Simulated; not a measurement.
Single-point calculation of Lu5N

Lu5N (slab, 6 atoms in the cell), computed with DFT PBE, scalar-relativistic, plane waves, PAW, no spin polarisation.

It belongs to a series of runs on one base structure; here: N lifted by +1.20 A from its best place. Figures and captions count atoms from 1; the log counts them from 0 in places.

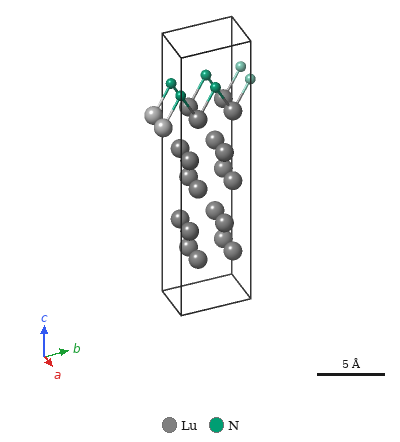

*The structure (ball-and-stick view of the 2 × 2 repeat of the cell, with the vacuum cut short, seen slightly off an axis; neighbours outside the cell are drawn fainter).*

Input:
```yaml
crystal:
  lattice:
    - [3.506686488, 0.0, 0.0]
    - [-1.753343244, 3.0368795817, 0.0]
    - [0.0, 0.0, 29.923246382]
  atoms:
    - { symbol: Lu, position: [0.3333333333, 0.6666666666, 0.284060088] }
    - { symbol: Lu, position: [0.6666666667, 0.3333333334, 0.3753206271] }
    - { symbol: Lu, position: [0.3333333333, 0.6666666666, 0.4672684776] }
    - { symbol: Lu, position: [0.6666666667, 0.3333333334, 0.5590722394] }
    - { symbol: Lu, position: [0.3333333333, 0.6666666666, 0.6489515798] }
    - { symbol: "N", position: [0.3333333333, 1.1666666666, 0.7213906525] }
basis:
  ecutwfc: 420
kpoints:
  mp_grid: { grid: [9, 9, 1] }
hamiltonian:
  xc: pbe
scf:
  occupations: { method: gaussian, width: 0.1 }
output:
  forces: true
  eigenvalues: true
  write_density: true
  write_potential: true
  elf: true
  volumetric_format: npy
efield:
  axis: 3
  dipole_correction: true
  ramp_width: 0.04
```

Launched with:
```bash
dft run input.yaml --threads 4 --pin off --max-ram 10240MiB --backend cpu --events-out ev --progress --plain --runs-dir out
```

What the program printed:
```
Engine: dft, aarch64-unknown-linux-gnu
Pseudopotentials: kind: paw
Pseudopotential: Lu, paw, valence charge 25, recommended cutoff 420 eV (normal), Lu.paw
Pseudopotential: N, paw, valence charge 5, recommended cutoff 420 eV (normal), N.paw
Functional definition: PBE
  parameter kappa = 0.804
  parameter beta = 0.06672455060314922
  exchange = pbe_x(kappa = kappa, mu = beta*pi^2/3)
  correlation = pbe_c(beta = beta)
Crystal: 6 atoms, lattice volume = 318.664 Å³
Basis set: ecut = 420 eV, 6191 PW (Γ), exchange–correlation on 48×48×432 points (8 copies of the dense FFT grid, shifted against one another)
Bands: 78, of which v1, the nominal top of the filled ones, is band 65 counted from 1 (64 counted from 0)
Symmetry: 2 space group operations
Space group: Cm (ITA 8), of the structure as read, at distance tolerance 6.8e-5 Å
k-points: 25 of 81 (time reversal used)
Non-local potential: Lu, projectors of the file, l = 0: 3, l = 1: 2, l = 2: 2, l = 3: 3
Non-local potential: N, projectors of the file, l = 0: 2, l = 1: 2, l = 2: 1
PAW form: soft (Blöchl's): semilocal exchange-correlation on the pseudo side does not see the compensation charge
PAW one-centre angular grid: Lu, 590 points (default); XC on 64 Gauss nodes
PAW one-centre angular grid: N, 110 points (default); XC on 64 Gauss nodes
Initial density: superposition of atomic densities (neutral atoms: chi_scale 0, normalization atom), corrected by the library's trained network
Initial wavefunctions: pseudopotential atomic-orbital guess
Functional: x = pbe(κ = 0.804, μ = 0.2195149727645171), c = pbe(β = 0.06672455060314922)
SCF iter   1: F=—  HF=-74041.021419 eV  |F-HF|=—  |Δ(HF+E_count)|=         —  Δρ=6.58e-3  dr2=3.21e0  ethr=1.77e-3  p=-0.268 e·Å  D=-1.52e-1 V/Å  ΔV_dip=4.56 eV  dr2_dipole=5.76e-1  V_vac-E_F(+/−)=7.95/3.39 eV  ⟨swp⟩=7.8  Hψ=8583  notcnv=0
efield: sawtooth ramp at fractional position 0.9827 (placed from the atoms, in the widest stretch of the axis that holds none; the zero of the levels goes with the place), width 0.0400; the density the first Hamiltonian is built on has a dipole p = -0.268 e·Å; the dipole correction subtracts the counter field D = -1.52e-1 V/Å, which shifts the + side's vacuum level by +4.56 eV against the − side's; the planar-averaged density in the ramp window peaks in size at 1.9e-5 e/Å³
preconditioner: auto → LDOS  [metal: Δε(μ)=0.009 eV  Ē_g=11.752 eV  σ=0.100 eV  W_gap=0.05  n_scr=88 (ndim 8)  ℏωp=22.8 eV  f_vac=0.469  D(μ)=12.40/eV (n_scr^D=114)  β→1.0]
SCF iter   2: F=—  HF=-74040.975417 eV  |F-HF|=—  |Δ(HF+E_count)|=   4.60e-2  Δρ=2.83e-3  dr2=2.57e-1  ethr=1.77e-3  p=-0.277 e·Å  D=-1.58e-1 V/Å  ΔV_dip=4.71 eV  dr2_dipole=1.30e-1  V_vac-E_F(+/−)=8.12/3.40 eV  ⟨swp⟩=2.9  Hψ=2455  notcnv=0  defer=83
SCF iter   3: F=—  HF=-74040.980387 eV  |F-HF|=—  |Δ(HF+E_count)|=   4.97e-3  Δρ=1.12e-3  dr2=1.67e-2  ethr=1.98e-4  p=-0.277 e·Å  D=-1.57e-1 V/Å  ΔV_dip=4.71 eV  dr2_dipole=1.02e-3  V_vac-E_F(+/−)=8.11/3.41 eV  ⟨swp⟩=3.3  Hψ=3555  notcnv=0  defer=97
SCF iter   4: F=—  HF=-74040.979629 eV  |F-HF|=—  |Δ(HF+E_count)|=   7.58e-4  Δρ=7.97e-4  dr2=3.27e-3  ethr=1.29e-5  p=-0.278 e·Å  D=-1.58e-1 V/Å  ΔV_dip=4.72 eV  dr2_dipole=7.59e-4  V_vac-E_F(+/−)=8.13/3.41 eV  ⟨swp⟩=2.1  Hψ=3462  notcnv=0  defer=97
SCF iter   5: F=—  HF=-74040.978402 eV  |F-HF|=—  |Δ(HF+E_count)|=   1.23e-3  Δρ=3.60e-4  dr2=1.03e-3  ethr=2.51e-6  p=-0.279 e·Å  D=-1.58e-1 V/Å  ΔV_dip=4.74 eV  dr2_dipole=2.88e-4  V_vac-E_F(+/−)=8.14/3.40 eV  ⟨swp⟩=2.0  Hψ=3592  notcnv=0  defer=48
SCF iter   6: F=—  HF=-74040.978327 eV  |F-HF|=—  |Δ(HF+E_count)|=   7.59e-5  Δρ=1.32e-4  dr2=2.92e-4  ethr=7.94e-7  p=-0.279 e·Å  D=-1.59e-1 V/Å  ΔV_dip=4.75 eV  dr2_dipole=8.34e-5  V_vac-E_F(+/−)=8.15/3.40 eV  ⟨swp⟩=2.0  Hψ=3235  notcnv=0  defer=48
SCF iter   7: F=—  HF=-74040.978336 eV  |F-HF|=—  |Δ(HF+E_count)|=   9.14e-6  Δρ=5.48e-5  dr2=2.56e-5  ethr=2.25e-7  p=-0.280 e·Å  D=-1.59e-1 V/Å  ΔV_dip=4.76 eV  dr2_dipole=5.99e-7  V_vac-E_F(+/−)=8.15/3.40 eV  ⟨swp⟩=2.1  Hψ=2358  notcnv=0  defer=48
SCF iter   8: F=—  HF=-74040.978681 eV  |F-HF|=—  |Δ(HF+E_count)|=   3.46e-4  Δρ=3.68e-5  dr2=2.15e-5  ethr=1.97e-8  p=-0.280 e·Å  D=-1.59e-1 V/Å  ΔV_dip=4.76 eV  dr2_dipole=7.86e-6  V_vac-E_F(+/−)=8.15/3.39 eV  ⟨swp⟩=2.4  Hψ=3514  notcnv=0  defer=48
SCF iter   9: F=—  HF=-74040.978679 eV  |F-HF|=—  |Δ(HF+E_count)|=   2.32e-6  Δρ=1.45e-5  dr2=2.22e-6  ethr=1.65e-8  p=-0.280 e·Å  D=-1.59e-1 V/Å  ΔV_dip=4.76 eV  dr2_dipole=1.12e-7  V_vac-E_F(+/−)=8.15/3.39 eV  ⟨swp⟩=2.0  Hψ=2794  notcnv=0  defer=48
SCF iter  10: F=—  HF=-74040.978680 eV  |F-HF|=—  |Δ(HF+E_count)|=   5.69e-7  Δρ=9.10e-6  dr2=7.25e-7  ethr=1.71e-9  p=-0.280 e·Å  D=-1.59e-1 V/Å  ΔV_dip=4.76 eV  dr2_dipole=1.12e-8  V_vac-E_F(+/−)=8.15/3.39 eV  ⟨swp⟩=2.0  Hψ=3440  notcnv=0  defer=48
SCF iter  11: F=—  HF=-74040.978680 eV  |F-HF|=—  |Δ(HF+E_count)|=   8.39e-8  Δρ=4.27e-6  dr2=2.11e-7  ethr=5.57e-10  p=-0.280 e·Å  D=-1.59e-1 V/Å  ΔV_dip=4.76 eV  dr2_dipole=3.66e-9  V_vac-E_F(+/−)=8.15/3.39 eV  ⟨swp⟩=2.0  Hψ=3216  notcnv=0  defer=48
SCF iter  12: F=-74040.978680 eV  HF=-74040.978680 eV  |F-HF|=1.32e-8  |Δ(HF+E_count)|=   1.35e-7  Δρ=2.48e-6  dr2=4.48e-8  ethr=7.69e-11  p=-0.280 e·Å  D=-1.59e-1 V/Å  ΔV_dip=4.76 eV  dr2_dipole=2.42e-11  V_vac-E_F(+/−)=8.15/3.39 eV  ⟨swp⟩=20.8  Hψ=21111  notcnv=0
SCF 1 converged in 12 iterations: F = -74040.978680 eV  dr2 = 4.48e-8
  greatest PAW one-centre occupation: 0.998 electrons in one spin orbital (limit 2), on the Lu atom at site 3 (counted from 0), in its partial waves of l = 0
```

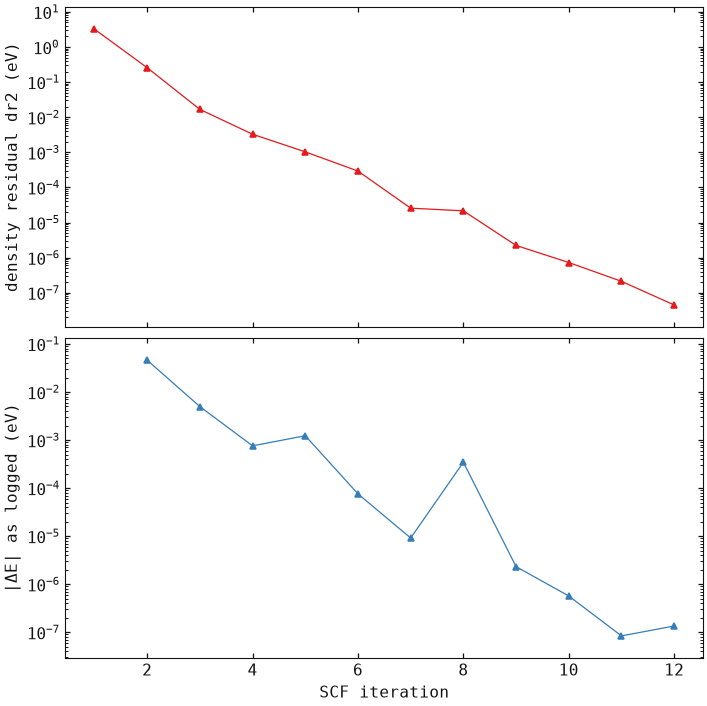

*Convergence of the self-consistent field: density residual dr2 and size of the energy change against the SCF iteration.*

The residual falls at every step.

```
WARN: The output density's exchange-correlation potential varies sharply where the density is thin. Do not read a vacuum level from v_tot or v_xc, or from such a field of the output density. On a cell that repeats whose density bears no net charge and no dipole along the vacuum's axis use v_es (v_loc + v_h of the components); under efield.dipole_correction with no amplitude use v_es + v_field, which holds any external_charges[].barrier, or the levels of the report's work_function block, which leave it out; under a non-zero efield.amplitude the vacuum is tilted and has no level; on a cell that repeats and bears such a dipole with no correction it is tilted too, and efield.dipole_correction with no amplitude gives each side of its ramp a level where efield: is served; in a cell that repeats whose density bears a net charge (total_charge, or a fill off its count) it is curved and has none; of a slab under crystal.periodic whose density bears no net charge use v_es, which has a level on each side, short of where the two are joined; of another it falls or rises all the way out and has none; of a slab beside external_charges read slab_vacuum_level instead, which it has where they leave it neutral. The grid or the basis barely resolves most such structure, and the values can differ between equally converged runs; as a rule a tighter scf.convergence.dr2_threshold does not remove it. Where the density itself ripples (under the LDA too) a higher basis.ecutwfc lessens it. The files hold the spikes' plane waves up to the density's cutoff. Files: v_tot_of_output_density and the like, and their columns of v_z.tsv (output.write_potential); v_xc_of_output_density and the like, and their columns of v_comp_z.tsv (output.write_potential_components). Measured: with its Gaussian average of σ = 0.25 Å subtracted twice, the exchange-correlation potential is over 0.1 eV at 13 of the grid points where the equally averaged density (valence and model cores) is under 1e-3 e/Å³, and 0.177 eV at the most among them, at an averaged density of 9.8e-7 e/Å³. The input density's (outcome.potential() and, of a run that writes arrays, v_tot and v_xc) is over 0.1 eV, so measured, at 138 points of its own thin density, 0.156 eV at the most. See output.write_potential in the manual, Limitations
SCF converged after 12 iterations
Free energy (F): -74040.978680 eV
Harris-Foulkes:  -74040.978680 eV  (|F-HF|=1.32e-8)
Internal energy: -74040.913169 eV  (E = F + TS)
E sigma→0 (E₀):  -74040.945924 eV
Entropy (-TS):   -0.065511 eV (-10.918 meV/atom)
Fermi energy:    3.394949 eV
Dipole field:    D = -0.159195 V/Å  (p = -0.280350 e·Å, saw-weighted, corrected)
Work function:   Φ+ = 8.1546 eV   Φ− = 3.3909 eV
Levels:          The Fermi level and band energies are counted from a zero that moves with the ramp; work functions are not
--- Per-component energies (eV) ---
  E_band       = -1324.154868
  E_kinetic    = 2199.639566
  E_local      = -233580.414919  (includes V_loc(G=0)·N_el)
  E_nonlocal   = 2930.643890
  E_hartree    = 113375.405842
  E_xc         = -1141.468907
  E_vxc        = -1354.814105  (∫ρ·V_xc dr)
  E_paw        = -36996.286806  (= ΣΔE_a)
  E_vpaw       = 1745.986615  (= ΣTr[D̂ρ^β])
  E_aug_tail   = 0.000248  (compensation charges beyond the density's cutoff)
  E_efield     = 0.022315  (sawtooth field / dipole correction)
  E_vefield    = -16.058925  (∫n·V_field dr)
  E_ewald      = 79171.545601
  E_smearing   = -0.065511  (= −TS)
  E_closure    = 0.000000  (closes the sum)
  Σ components = -74040.978680   (vs F -74040.978680, Δ=0.00e0)
--- Forces (eV/Å), atoms counted from 1 ---
  atom   1  Lu     0.00699196     0.00403681     0.06279781
  atom   2  Lu    -0.00230549    -0.00133108    -0.04013236
  atom   3  Lu     0.02623147     0.01514475     0.01902683
  atom   4  Lu    -0.03997567    -0.02307997    -0.46131395
  atom   5  Lu    -0.02262261    -0.01306117     3.57808467
  atom   6  N      0.03167983     0.01829036    -3.15851177
  max |Σ_I F_I| component: 4.88e-5 eV/Å
--- Band table (eV; the first three rows and the last of 25) ---
  k-point 0: bands = ["-53.3326", "-52.7300", "-52.7253", "-52.6813", "-52.6466", "-24.0853", "-23.8236", "-23.8217", "-23.6253", "-23.4639", "-23.2903", "-23.2801", "-23.2569", "-23.2526", "-23.2170", "-23.1907", "-23.1715", "-23.1700", "-23.1530", "-23.1520", "-8.3141", "-2.3746", "-2.1122", "-2.1018", "-2.0759", "-2.0756", "-2.0627", "-2.0618", "-2.0184", "-1.7727", "-1.5408", "-1.5325", "-1.5259", "-1.5074", "-1.5061", "-1.5052", "-1.4946", "-1.4944", "-1.4827", "-1.4765", "-1.4738", "-1.4701", "-1.4646", "-1.4517", "-1.4479", "-1.4385", "-1.4368", "-1.4359", "-1.4350", "-1.4296", "-1.4237", "-1.4145", "-1.4127", "-1.4127", "-1.3993", "-1.3986", "-1.3985", "-1.3555", "-0.8413", "0.1951", "0.8709", "3.2919", "3.4632", "3.8379", "4.1026", "4.1128", "4.5763", "5.3039", "5.3558", "5.3566", "5.5218", "5.5250", "5.6211", "5.6263", "5.8315", "5.9146", "5.9865", "6.2387"]
  k-point 1: bands = ["-53.3308", "-52.7278", "-52.7234", "-52.6798", "-52.6449", "-24.0784", "-23.8618", "-23.8322", "-23.6109", "-23.4640", "-23.3149", "-23.3065", "-23.2788", "-23.2642", "-23.2354", "-23.2065", "-23.1970", "-23.1903", "-23.1645", "-23.1601", "-8.2722", "-2.1080", "-2.1001", "-2.0886", "-2.0760", "-2.0727", "-2.0665", "-2.0633", "-2.0266", "-1.5346", "-1.5324", "-1.5219", "-1.5152", "-1.5037", "-1.5021", "-1.4978", "-1.4942", "-1.4925", "-1.4790", "-1.4765", "-1.4729", "-1.4676", "-1.4655", "-1.4484", "-1.4470", "-1.4434", "-1.4422", "-1.4349", "-1.4331", "-1.4319", "-1.4240", "-1.4181", "-1.4145", "-1.4109", "-1.4069", "-1.4034", "-1.3993", "-1.3636", "-0.5765", "0.4621", "1.1554", "3.2279", "3.4907", "3.6583", "3.9117", "4.0043", "4.4610", "4.9385", "5.0759", "5.2201", "5.4232", "5.5873", "5.7260", "5.7462", "5.8259", "5.8776", "6.1133", "6.1984"]
  k-point 2: bands = ["-53.3261", "-52.7222", "-52.7185", "-52.6762", "-52.6405", "-24.0613", "-23.9596", "-23.8552", "-23.5764", "-23.4845", "-23.3978", "-23.3800", "-23.3212", "-23.2968", "-23.2807", "-23.2755", "-23.2300", "-23.2130", "-23.1821", "-23.1799", "-8.1650", "-2.0945", "-2.0893", "-2.0787", "-2.0758", "-2.0679", "-2.0646", "-2.0442", "-1.5224", "-1.5184", "-1.5110", "-1.5071", "-1.5039", "-1.4963", "-1.4933", "-1.4924", "-1.4795", "-1.4773", "-1.4716", "-1.4661", "-1.4652", "-1.4611", "-1.4587", "-1.4479", "-1.4378", "-1.4356", "-1.4316", "-1.4294", "-1.4267", "-1.4261", "-1.4173", "-1.4168", "-1.4160", "-1.4054", "-1.4028", "-1.3811", "-1.2865", "-0.7449", "0.1196", "1.1326", "1.8575", "2.9796", "3.2729", "3.3665", "3.5620", "3.7799", "4.1388", "4.1817", "4.4388", "4.8814", "5.2295", "5.3456", "5.4977", "5.9801", "6.0889", "6.0975", "6.3948", "6.5746"]
  k-point 24: bands = ["-53.3165", "-52.7106", "-52.7078", "-52.6687", "-52.6314", "-24.1360", "-24.0270", "-23.9237", "-23.6321", "-23.6060", "-23.5589", "-23.4851", "-23.3901", "-23.3786", "-23.3290", "-23.3005", "-23.2778", "-23.2487", "-23.2402", "-23.2318", "-7.9341", "-2.0966", "-2.0921", "-2.0908", "-2.0637", "-2.0636", "-2.0522", "-2.0456", "-1.5245", "-1.5144", "-1.5127", "-1.5059", "-1.4963", "-1.4919", "-1.4856", "-1.4804", "-1.4784", "-1.4721", "-1.4701", "-1.4670", "-1.4645", "-1.4623", "-1.4586", "-1.4458", "-1.4390", "-1.4377", "-1.4368", "-1.4302", "-1.4293", "-1.4286", "-1.4259", "-1.4180", "-1.4040", "-1.4020", "-1.3933", "-1.3832", "1.3116", "1.4529", "1.7211", "1.9511", "2.1061", "2.2024", "2.8239", "3.0122", "3.2102", "3.2891", "3.4291", "3.8814", "4.1208", "4.4650", "4.7303", "4.9316", "5.2136", "5.9037", "6.0646", "6.5498", "6.7411", "7.0165"]
```

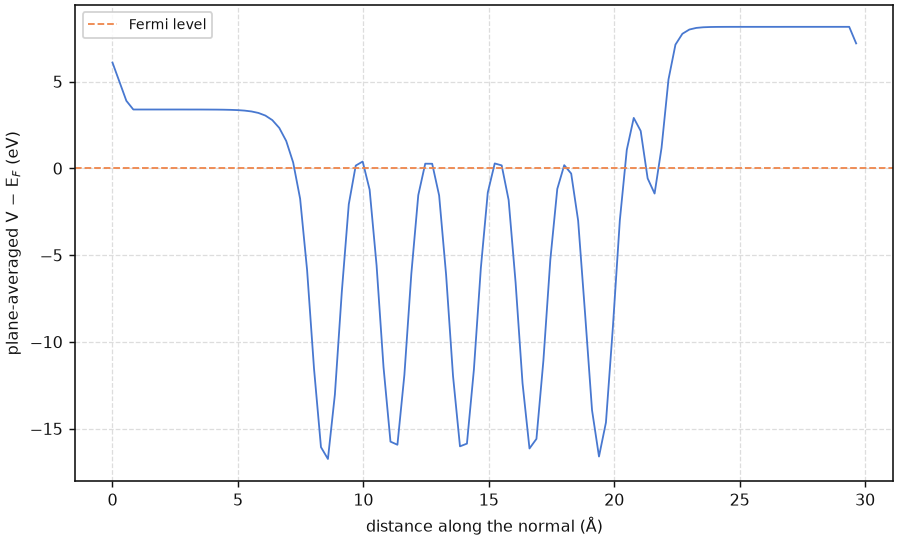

*Plane average of the electrostatic potential energy of an electron across the cell, from the Fermi level.*

The vacuum level lies 8.15 eV above the Fermi level on the upper side and 3.39 eV on the lower.

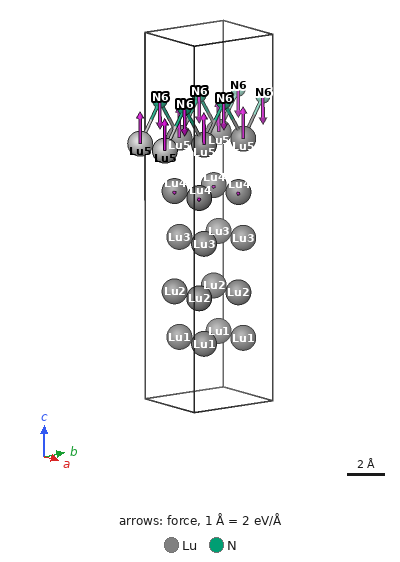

*Forces on the atoms as pink arrows (ball-and-stick view of the 2 × 2 repeat of the cell, with the vacuum cut short, seen slightly off an axis; neighbours outside the cell are drawn fainter; atoms are numbered from 1 in the order of the input); the smallest are left out.*

The largest act on Lu5 (3.58 eV/Å); N6 (3.16 eV/Å). The geometry is not a stationary point of this energy.

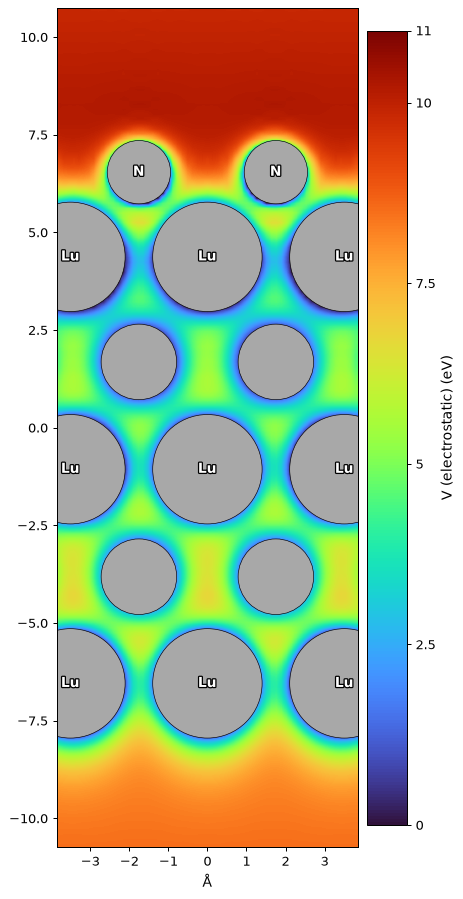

*Electrostatic potential (local pseudopotential plus Hartree) felt by an electron on the (100) plane of the calculation cell, a cut from vacuum to vacuum. Grey discs, where drawn, cover atomic cores.*

The section cuts through Lu and N sites. In a PAW calculation such maps are meaningful between the atoms, not at the nuclei.

Key numbers:

```csv
quantity,value
outcome,converged
electrons treated,130
free energy,−74040.9787 eV
"work function, top face",8.15 eV
"work function, bottom face",3.39 eV
Fermi energy,3.395 eV
gap on the k-point mesh,none (metallic)
work function (upper face),8.15 eV
largest force (length of the vector),3.578 eV/Å
hardware,"4 threads of Arm Neoverse V2, 24 GiB of memory available, shared host"
wall time,27 s (CPU time 1.8 min)
peak memory,1 GiB
```

Notes:

The program warns: the exchange-correlation potential is rough where the density is thin.
